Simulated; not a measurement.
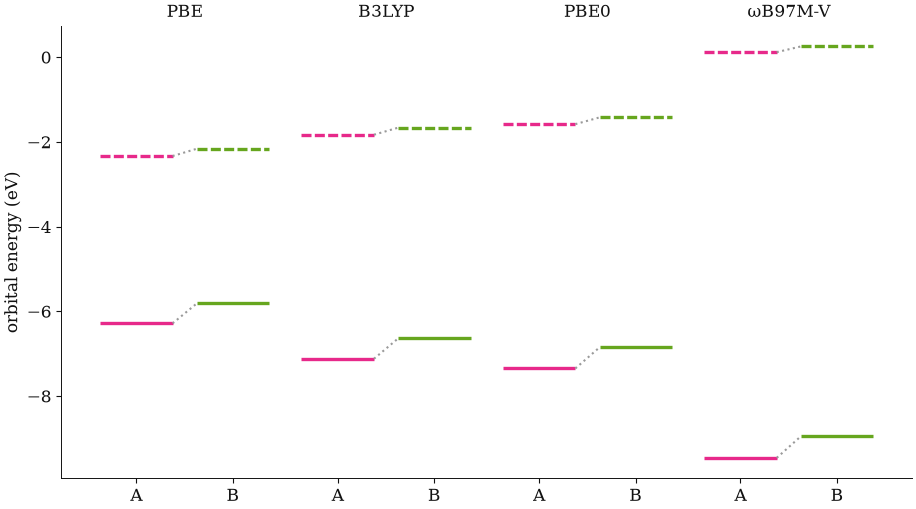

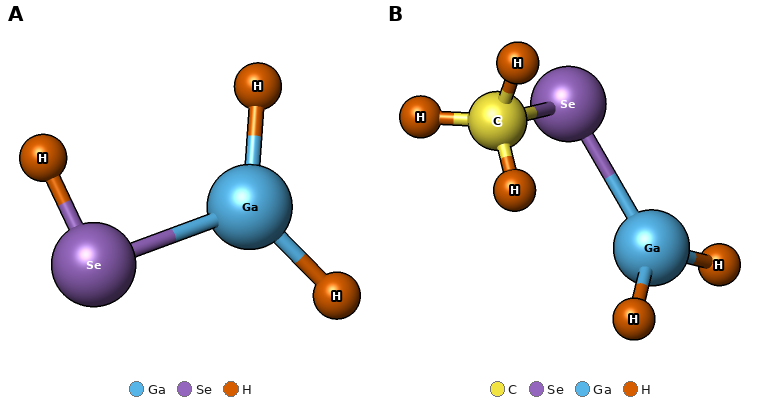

One change: A, GaH₃Se (SMILES [GaH2][SeH]), becomes B, CH₅GaSe (SMILES C[Se][GaH2]). H on Se is replaced by CH₃. HOMO (solid) and LUMO (dashed) computed in def2-TZVPP at PBE0-D4/def2-TZVP geometries, both minima by their frequencies, gas phase. Empty levels above zero depend strongly on the basis.

What does the change do to HOMO and LUMO?

Answer. PBE: the HOMO rises by 0.47 eV, the LUMO rises by 0.17 eV, and the separation goes from 3.95 to 3.65 eV. B3LYP: the HOMO rises by 0.48 eV, the LUMO rises by 0.17 eV, and the separation goes from 5.29 to 4.98 eV. PBE0: the HOMO rises by 0.50 eV, the LUMO rises by 0.16 eV, and the separation goes from 5.77 to 5.43 eV. ωB97M-V: the HOMO rises by 0.51 eV, the LUMO rises by 0.14 eV, and the separation goes from 9.58 to 9.20 eV.

Do the functionals agree on the effect?

Answer. They agree on the direction for both levels; the HOMO shift lies between 0.47 and 0.51 eV and the LUMO shift between 0.14 and 0.17 eV, while the separations themselves differ by up to 5.6 eV between functionals.
